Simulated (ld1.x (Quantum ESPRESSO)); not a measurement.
**An ultrasoft potential for holmium, from input to tests**

Do these settings give a usable potential? It is generated, then checked for transferability, scattering, ghosts and hardness.

Program: ld1.x (Quantum ESPRESSO) 7.5. Reference atom: PBE, scalar-relativistic, spherical and spin-unpolarised. All values are calculated.

**1. The atom and the settings**

Typed settings, in words:

- element: holmium (Ho, Z = 67)
- type: ultrasoft
- frozen core: [Kr] 4d10
- valence charge: 21
- reference configuration: 4f10.5 5s2 5p6 5d0.5 6s2 6p0
- partial waves: 5s (bound): rcut 1.65, rcutus 1.70 bohr; 6s (bound): rcut 1.65, rcutus 1.70 bohr; 5p (bound): rcut 2.00, rcutus 2.35 bohr; 6p (bound, empty): rcut 2.00, rcutus 2.35 bohr; 5d (bound): rcut 1.95, rcutus 2.70 bohr; 5d channel at 1.55 Ry: rcut 1.95, rcutus 2.70 bohr; 4f (bound): rcut 0.90, rcutus 1.05 bohr; 4f channel at 1.85 Ry: rcut 0.90, rcutus 1.05 bohr
- local potential: all-electron potential smoothed inside 0.80 bohr (lloc = -1)
- core correction: Bessel-smoothed model core, default radius (core density twice the valence density)
- augmentation charge: PSQ, inside the norm-conserving radii

An earlier all-electron run gives the scale for the radii.

All-electron outer shells of the reference configuration (PBE, scalar-relativistic, ld1.x):

```csv
shell,level (eV),outermost node (bohr),outermost maximum (bohr)
4p,-306.59,0.27,0.51
4d,-162.65,0.25,0.52
5s,-52.44,0.61,1.13
5p,-27.56,0.66,1.29
4f,-6.18,–,0.52
6s,-4.11,1.53,3.35
5d,-1.64,0.74,1.98
6p,-1.27,1.87,4.57
```

**2. Generation**

File Ho.in:

```
 &input
   title='Ho', zed=67., rel=1, dft='PBE', iswitch=3,
   config='[Xe] 4f10.5 5d0.5 6s2 6p0',
   nld=4, rlderiv=2.95, eminld=-6.0, emaxld=5.0, deld=0.02
 /
 &inputp
   pseudotype=3, tm=.true., lloc=-1, rcloc=0.80,
   nlcc=.true., new_core_ps=.true.,
   which_augfun='PSQ', rmatch_augfun_nc=.true.,
   file_pseudopw='Ho.UPF', file_wfcaegen='ae.wfc', file_wfcncgen='nc.wfc', file_beta='beta', file_chi='chi', file_wfcusgen='us.wfc'
 /
8
5S  1  0   2.00   0.00  1.65  1.70  0.0
6S  2  0   2.00   0.00  1.65  1.70  0.0
5P  2  1   6.00   0.00  2.00  2.35  0.0
6P  3  1   0.00   0.00  2.00  2.35  0.0
5D  3  2   0.50   0.00  1.95  2.70  0.0
5D  3  2   0.00   1.55  1.95  2.70  0.0
4F  4  3  10.50   0.00  0.90  1.05  0.0
4F  4  3   0.00   1.85  0.90  1.05  0.0
 &test
   configts(1)='4f10.5 5s2 5p6 5d0.5 6s2 6p0'
 /
```

The run is started by

```
$ ld1.x < Ho.in > Ho.out
```

Output in Ho.out (without the banner and most projector matrices):

```text
     Program LD1 v.7.5
     --------------------------- All-electron run ----------------------------

     Ho
     scalar relativistic calculation

     atomic number is 67.00
     dft =PBE   lsd =0 sic =0 latt =0  beta=0.20 tr2=1.0E-14
     Exchange-correlation= PBE
                           (   1   4   3   4   0   0   0)
     mesh =1265 r(mesh) =  99.01857 a.u. xmin = -7.00 dx = 0.01250
     1 Ry =  13.60569312 eV, c = 137.03599908

     n l     nl                  e(Ry)          e(Ha)          e(eV)
     1 0     1S 1( 2.00)     -4079.4809     -2039.7404    -55504.1646
     2 0     2S 1( 2.00)      -682.5640      -341.2820     -9286.7560
     2 1     2P 1( 6.00)      -604.6630      -302.3315     -8226.8587
     3 0     3S 1( 2.00)      -152.6679       -76.3340     -2077.1528
     3 1     3P 1( 6.00)      -128.8674       -64.4337     -1753.3299
     4 0     4S 1( 2.00)       -30.3686       -15.1843      -413.1854
     4 1     4P 1( 6.00)       -22.5337       -11.2668      -306.5860
     3 2     3D 1(10.00)       -98.6897       -49.3448     -1342.7413
     5 0     5S 1( 2.00)        -3.8542        -1.9271       -52.4388
     5 1     5P 1( 6.00)        -2.0256        -1.0128       -27.5596
     4 2     4D 1(10.00)       -11.9544        -5.9772      -162.6472
     4 3     4F 1(10.50)        -0.4540        -0.2270        -6.1763
     5 2     5D 1( 0.50)        -0.1208        -0.0604        -1.6439
     6 0     6S 1( 2.00)        -0.3021        -0.1511        -4.1104
     6 1     6P 1( 0.00)        -0.0934        -0.0467        -1.2710

     final scf error:  4.0E-15 reached in  30 iterations

     Etot =  -25232.581460 Ry,  -12616.290730 Ha, -343306.760048 eV

     Ekin =   27292.104383 Ry,   13646.052192 Ha,  371327.996922 eV
     Encl =  -61824.948529 Ry,  -30912.474265 Ha, -841171.277036 eV
     Eh   =    9840.399408 Ry,    4920.199704 Ha,  133885.454548 eV
     Exc  =    -540.136722 Ry,    -270.068361 Ha,   -7348.934481 eV

     normalization and overlap integrals

     s(1S/1S) =  1.000000  <r> =   0.0207  <r2> =    0.0006  r(max) =   0.0132
     s(2S/2S) =  1.000000  <r> =   0.0881  <r2> =    0.0092  r(max) =   0.0749
     s(2P/2P) =  1.000000  <r> =   0.0781  <r2> =    0.0074  r(max) =   0.0605
     s(3S/3S) =  1.000000  <r> =   0.2298  <r2> =    0.0604  r(max) =   0.2113
     s(3P/3P) =  1.000000  <r> =   0.2289  <r2> =    0.0607  r(max) =   0.2086
     s(4S/4S) =  1.000000  <r> =   0.5186  <r2> =    0.3036  r(max) =   0.4821
     s(4P/4P) =  1.000000  <r> =   0.5497  <r2> =    0.3438  r(max) =   0.5068
     s(3D/3D) =  1.000000  <r> =   0.2079  <r2> =    0.0507  r(max) =   0.1687
     s(5S/5S) =  1.000000  <r> =   1.2679  <r2> =    1.8107  r(max) =   1.1278
     s(5P/5P) =  1.000000  <r> =   1.5026  <r2> =    2.5739  r(max) =   1.2941
     s(4D/4D) =  1.000000  <r> =   0.5955  <r2> =    0.4117  r(max) =   0.5196
     s(4F/4F) =  1.000000  <r> =   0.8225  <r2> =    0.9175  r(max) =   0.5196
     s(5D/5D) =  1.000000  <r> =   3.1412  <r2> =   12.6430  r(max) =   1.9794
     s(6S/6S) =  1.000000  <r> =   3.9381  <r2> =   17.6819  r(max) =   3.3461
     s(6P/6P) =  1.000000  <r> =   5.6962  <r2> =   37.6195  r(max) =   4.5736

     ------------------------ End of All-electron run ------------------------

     --------------------- Generating US pseudopotential ---------------------

      Generating local potential from pseudized AE potential:
      Matching radius rcloc =   0.8000

      Local pseudo, rcloc= 0.795 Estimated cut-off energy=    39.22 Ry

      Computing core charge for nlcc:

       r > 0.72 : true rho core
      Core charge pseudized with two Bessel functions
      Integrated core pseudo-charge :  27.26
      Wfc-us  5S rcutus= 1.683  Estimated cut-off energy=    18.43 Ry
      Wfc-us  6S rcutus= 1.683  Estimated cut-off energy=    33.12 Ry
      Wfc-us  5P rcutus= 2.329  Estimated cut-off energy=    15.66 Ry
      Wfc-us  6P rcutus= 2.329  Estimated cut-off energy=    28.72 Ry
      Wfc-us  5D rcutus= 2.706  Estimated cut-off energy=    15.45 Ry
      Wfc-us  5D rcutus= 2.706  Estimated cut-off energy=    27.64 Ry
      Wfc-us  4F rcutus= 1.046  Estimated cut-off energy=   144.01 Ry
      Wfc-us  4F rcutus= 1.046  Estimated cut-off energy=   178.36 Ry

     Q pseudized with Bessel functions
     Expected ecutrho=     735.2895 due to l1=  3   l2=  3

     ------------------- End of pseudopotential generation -------------------

     [... the all-electron block is printed once more ...]


     Computing logarithmic derivative in   2.93462
     Computing logarithmic derivative in   2.93462
     Computing the partial wave expansion
     R is outside the sphere for l=    0 j= 0.00
     R is outside the sphere for l=    0 j= 0.00
     R is outside the sphere for l=    1 j= 0.00
     R is outside the sphere for l=    1 j= 0.00
     R is outside the sphere for l=    2 j= 0.00
     R is outside the sphere for l=    2 j= 0.00
     R is outside the sphere for l=    3 j= 0.00
     R is outside the sphere for l=    3 j= 0.00

     ---------------------- Testing the pseudopotential ----------------------

     Ho
     scalar relativistic calculation

     atomic number is 67.00   valence charge is 21.00
     dft =PBE   lsd =0 sic =0 latt =0  beta=0.20 tr2=1.0E-14
     mesh =1265 r(mesh) =  99.01857 xmin = -7.00 dx = 0.01250

     n l     nl             e AE (Ry)        e PS (Ry)    De AE-PS (Ry)
     4 3     4F   1(10.50)       -0.45395       -0.45390       -0.00006
     1 0     5S   1( 2.00)       -3.85418       -3.85414       -0.00004
     2 1     5P   1( 6.00)       -2.02559       -2.02556       -0.00003
     3 2     5D   1( 0.50)       -0.12083       -0.12082       -0.00001
     2 0     6S   1( 2.00)       -0.30211       -0.30210       -0.00001
     3 1     6P   1( 0.00)       -0.09342       -0.09342       -0.00000

     eps = 6.8E-15  iter =  6

     Etot =  -25232.581460 Ry,  -12616.290730 Ha, -343306.760048 eV
     Etotps =  -458.162555 Ry,    -229.081277 Ha,   -6233.619122 eV

     Ekin =     151.662091 Ry,      75.831046 Ha,    2063.467874 eV
     Encl =   -1027.723078 Ry,    -513.861539 Ha,  -13982.884814 eV
     Ehrt =     327.952566 Ry,     163.976283 Ha,    4462.021968 eV
     Ecxc =    -163.433751 Ry,     -81.716876 Ha,   -2223.629466 eV
     (Ecc =    -110.206531 Ry,     -55.103266 Ha,   -1499.436246 eV)
     Epseu=     253.379617 Ry,     126.689809 Ha,    3447.405316 eV

     ---------------------- End of pseudopotential test ----------------------
```

Run time: 2.3 s. Hardware: 1 thread of Neoverse-V1, shared host. This counts the later configuration tests of the new file too.

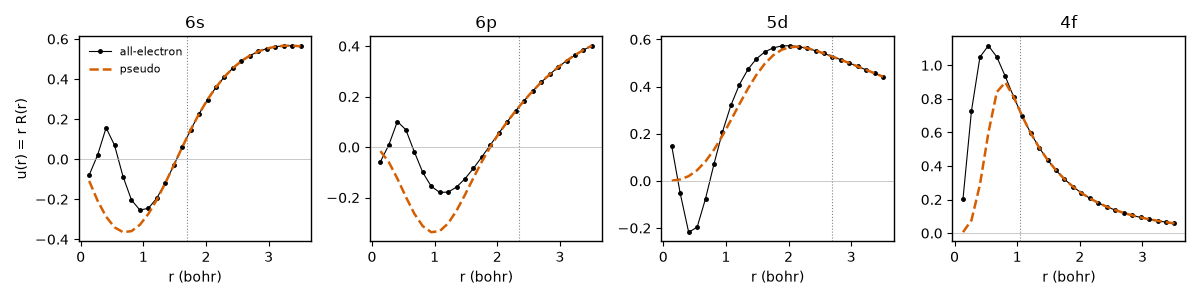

All-electron and pseudo partial waves (6s, 6p, 5d, 4f), with the matching radii dotted. The curves join 26 sampled radii, too few to resolve the innermost nodes.

**3. Testing the new file in other configurations**

File Ho.test.in:

```
 &input
   title='Ho', zed=67., rel=1, dft='PBE', iswitch=2,
   config='[Xe] 4f10.5 5d0.5 6s2 6p0'
 /
 &test
   file_pseudo='Ho.UPF', nconf=8,
   configts(1)='4f10.5 5s2 5p6 5d0.5 6s2 6p0',
   configts(2)='4f11 5s2 5p6 5d0 6s2 6p0',
   configts(3)='4f11 5s2 5p6 5d0 6s1 6p0',
   configts(4)='4f11 5s2 5p6 5d0 6s0 6p0',
   configts(5)='4f11 5s2 5p6 5d0.5 6s1.5 6p0',
   configts(6)='4f11 5s2 5p6 5d0 6s1 6p1',
   configts(7)='4f11 5s2 5p5 5d0 6s2 6p0',
   configts(8)='4f11 5s1 5p6 5d0 6s2 6p0'
 /
```

The run is started by

```
$ ld1.x < Ho.test.in > Ho.test.out
```

Ho.test.out, the pseudopotential blocks, each with the warnings that came before it:

```text
     ---------------------- Testing the pseudopotential ----------------------

     Ho
     scalar relativistic calculation

     atomic number is 67.00   valence charge is 21.00
     dft =PBE   lsd =0 sic =0 latt =0  beta=0.20 tr2=1.0E-14
     mesh =1265 r(mesh) =  99.01857 xmin = -7.00 dx = 0.01250

     n l     nl             e AE (Ry)        e PS (Ry)    De AE-PS (Ry)
     4 3     4F   1(10.50)       -0.45395       -0.45390       -0.00006
     1 0     5S   1( 2.00)       -3.85418       -3.85414       -0.00004
     2 1     5P   1( 6.00)       -2.02559       -2.02556       -0.00003
     3 2     5D   1( 0.50)       -0.12083       -0.12082       -0.00001
     2 0     6S   1( 2.00)       -0.30211       -0.30210       -0.00001
     3 1     6P   1( 0.00)       -0.09342       -0.09342       -0.00000

     eps = 6.7E-15  iter =  6

     Etot =  -25232.581459 Ry,  -12616.290730 Ha, -343306.760037 eV
     Etotps =  -458.162555 Ry,    -229.081277 Ha,   -6233.619122 eV

     Ekin =     151.662091 Ry,      75.831046 Ha,    2063.467874 eV
     Encl =   -1027.723078 Ry,    -513.861539 Ha,  -13982.884814 eV
     Ehrt =     327.952566 Ry,     163.976283 Ha,    4462.021968 eV
     Ecxc =    -163.433751 Ry,     -81.716876 Ha,   -2223.629466 eV
     (Ecc =    -110.206531 Ry,     -55.103266 Ha,   -1499.436246 eV)
     Epseu=     253.379617 Ry,     126.689809 Ha,    3447.405316 eV

     ---------------------- End of pseudopotential test ----------------------

     Warning: n=3, l=2 expected 0 nodes, found 1
     ---------------------- Testing the pseudopotential ----------------------

     Ho
     scalar relativistic calculation

     atomic number is 67.00   valence charge is 21.00
     dft =PBE   lsd =0 sic =0 latt =0  beta=0.20 tr2=1.0E-14
     mesh =1265 r(mesh) =  99.01857 xmin = -7.00 dx = 0.01250

     n l     nl             e AE (Ry)        e PS (Ry)    De AE-PS (Ry)
     4 3     4F   1(11.00)       -0.23094       -0.21422       -0.01672  !
     1 0     5S   1( 2.00)       -3.70252       -3.69795       -0.00456
     2 1     5P   1( 6.00)       -1.90109       -1.88542       -0.01567  !
     3 2     5D   1( 0.00)       -0.07655       -0.07655        0.00000
     2 0     6S   1( 2.00)       -0.27842       -0.27890        0.00048
     3 1     6P   1( 0.00)       -0.08425       -0.08612        0.00186

     eps = 6.6E-15  iter = 14

     Etot =  -25232.704068 Ry,  -12616.352034 Ha, -343308.428208 eV
     Etotps =  -458.277876 Ry,    -229.138938 Ha,   -6235.188153 eV
     dEtot_ae =      -0.122608 Ry
     dEtot_ps =      -0.115322 Ry,   Delta E=      -0.007287 Ry

     Ekin =     153.881759 Ry,      76.940880 Ha,    2093.667995 eV
     Encl =   -1034.668424 Ry,    -517.334212 Ha,  -14077.381065 eV
     Ehrt =     331.791357 Ry,     165.895679 Ha,    4514.251385 eV
     Ecxc =    -163.904057 Ry,     -81.952029 Ha,   -2230.028306 eV
     (Ecc =    -110.206531 Ry,     -55.103266 Ha,   -1499.436246 eV)
     Epseu=     254.621489 Ry,     127.310744 Ha,    3464.301839 eV

     ---------------------- End of pseudopotential test ----------------------

     ---------------------- Testing the pseudopotential ----------------------

     Ho
     scalar relativistic calculation

     atomic number is 67.00   valence charge is 21.00
     dft =PBE   lsd =0 sic =0 latt =0  beta=0.20 tr2=1.0E-14
     mesh =1265 r(mesh) =  99.01857 xmin = -7.00 dx = 0.01250

     n l     nl             e AE (Ry)        e PS (Ry)    De AE-PS (Ry)
     4 3     4F   1(11.00)       -0.70925       -0.69031       -0.01894  !
     1 0     5S   1( 2.00)       -4.18590       -4.17994       -0.00596  !
     2 1     5P   1( 6.00)       -2.38334       -2.36558       -0.01776  !
     3 2     5D   1( 0.00)       -0.49731       -0.49731        0.00000
     2 0     6S   1( 1.00)       -0.65789       -0.65811        0.00023
     3 1     6P   1( 0.00)       -0.40079       -0.40480        0.00401

     eps = 3.7E-15  iter = 15

     Etot =  -25232.240386 Ry,  -12616.120193 Ha, -343302.119493 eV
     Etotps =  -457.813638 Ry,    -228.906819 Ha,   -6228.871864 eV
     dEtot_ae =       0.341074 Ry
     dEtot_ps =       0.348917 Ry,   Delta E=      -0.007843 Ry

     Ekin =     153.795397 Ry,      76.897699 Ha,    2092.492977 eV
     Encl =   -1024.796659 Ry,    -512.398329 Ha,  -13943.068851 eV
     Ehrt =     322.053026 Ry,     161.026513 Ha,    4381.754639 eV
     Ecxc =    -163.629106 Ry,     -81.814553 Ha,   -2226.287397 eV
     (Ecc =    -110.206531 Ry,     -55.103266 Ha,   -1499.436246 eV)
     Epseu=     254.763703 Ry,     127.381852 Ha,    3466.236768 eV

     ---------------------- End of pseudopotential test ----------------------

     ---------------------- Testing the pseudopotential ----------------------

     Ho
     scalar relativistic calculation

     atomic number is 67.00   valence charge is 21.00
     dft =PBE   lsd =0 sic =0 latt =0  beta=0.20 tr2=1.0E-14
     mesh =1265 r(mesh) =  99.01857 xmin = -7.00 dx = 0.01250

     n l     nl             e AE (Ry)        e PS (Ry)    De AE-PS (Ry)
     4 3     4F   1(11.00)       -1.26996       -1.24902       -0.02094  !
     1 0     5S   1( 2.00)       -4.75287       -4.74515       -0.00772  !
     2 1     5P   1( 6.00)       -2.94598       -2.92551       -0.02047  !
     3 2     5D   1( 0.00)       -0.99377       -0.99892        0.00515  !
     2 0     6S   1( 0.00)       -1.08035       -1.08017       -0.00018
     3 1     6P   1( 0.00)       -0.75086       -0.75838        0.00752  !

     eps = 4.3E-15  iter = 17

     Etot =  -25231.372311 Ry,  -12615.686156 Ha, -343290.308738 eV
     Etotps =  -456.945344 Ry,    -228.472672 Ha,   -6217.058119 eV
     dEtot_ae =       1.209148 Ry
     dEtot_ps =       1.217211 Ry,   Delta E=      -0.008063 Ry

     Ekin =     153.544459 Ry,      76.772229 Ha,    2089.078784 eV
     Encl =   -1013.205159 Ry,    -506.602579 Ha,  -13785.358461 eV
     Ehrt =     311.120727 Ry,     155.560364 Ha,    4233.013140 eV
     Ecxc =    -163.341634 Ry,     -81.670817 Ha,   -2222.376145 eV
     (Ecc =    -110.206531 Ry,     -55.103266 Ha,   -1499.436246 eV)
     Epseu=     254.936263 Ry,     127.468132 Ha,    3468.584563 eV

     ---------------------- End of pseudopotential test ----------------------
```

4 tests gave no usable energy difference (4f11 5s2 5p6 5d0.5 6s1.5 6p0; 4f11 5s2 5p6 5d0 6s1 6p1; 4f11 5s2 5p5 5d0 6s2 6p0; 4f11 5s1 5p6 5d0 6s2 6p0); the test run stopped with "negative rho".

The tests as a table, with energies relative to 4f10.5 5s2 5p6 5d0.5 6s2 6p0. A star marks tests that logged a warning.

```csv
valence configuration,charge,ΔE all-electron (eV),error AE − PS (meV)
4f11 5s2 5p6 5d0 6s2 6p0 *,0,-1.668,-99
4f11 5s2 5p6 5d0 6s1 6p0,+1,4.641,-107
4f11 5s2 5p6 5d0 6s0 6p0,+2,16.451,-110
```

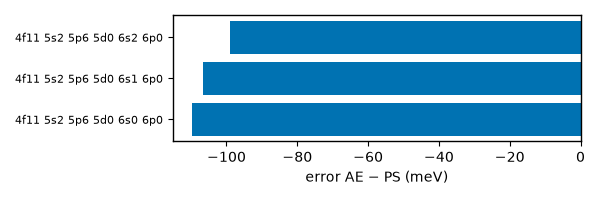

Error of the potential in each test configuration.

**4. Does it scatter like the atom?**

Taken from the files of the generation run. The phase is arctan(r·u′/u) with u = r·R, unwrapped, with energies in Ry. A pole is an energy at which the radial function vanishes at the test radius. The pseudo phase is shifted by a multiple of π to meet the all-electron one at the reference energy. Levels narrower than the energy grid can be missing from the poles. Left out: s, p, d, where the overlap operator is not positive , so their phases aren't trusted. The last column is the largest difference on the grid between −1 and +1 Ry.

```tsv
channel	radius (bohr)	reference (Ry)	poles AE	poles PS	window around the reference with phases within 0.05 rad (Ry)	largest difference near zero (rad)
f	2.94	-0.45	-0.43, 3.46	-0.43, 3.46	the whole range	0.000
```

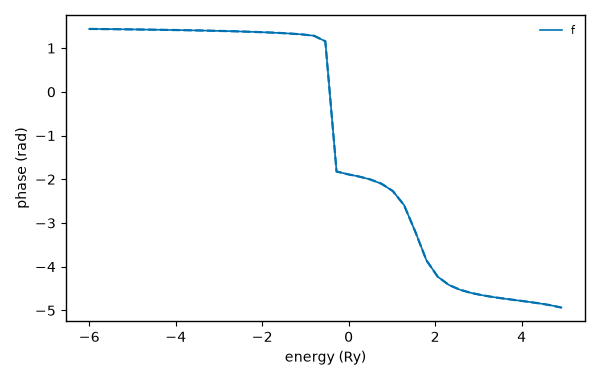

Phases by channel: all-electron solid, pseudo dashed.

**5. Plane-wave convergence, by spherical Bessel functions**

This step uses the generator's waves and projectors in a separate script. Basis: spherical Bessel functions vanishing at 20 bohr, q² up to the cutoff; potential fixed at the reference.

No cutoffs are read. The overlap operator is not positive in s, p, d (lowest eigenvalue -0.603), so the test is not defined there. The ghost test is not conclusive.

**6. Outcome**

| quantity | value |
| --- | --- |
| cutoffs | not determined |
| bound ghosts | not determined |
| largest test error (AE − PS) | -110 meV, for 4f11 5s2 5p6 5d0 6s0 6p0 (4 tests unsolved) |
| largest phase difference near zero energy, channels read | 0.000 rad |
| lowest eigenvalue of the overlap (Bessel basis) | -0.603 (p) |
| density cutoff estimated by the generator | 735 Ry |

What this shows: The overlap operator is not positive definite in s, p, d, so a plane-wave run would break down once the basis is large enough. By total energies transferability is poor: the largest error is 110 meV on 16.5 eV, for 4f11 5s2 5p6 5d0 6s0 6p0. The test run broke off, so later configurations gave nothing; the verdict rests on few tests. No cutoffs are read. Ghosts could not be judged. Near zero energy the phases of the channels with partial waves that could be evaluated agree within 0.001 rad.
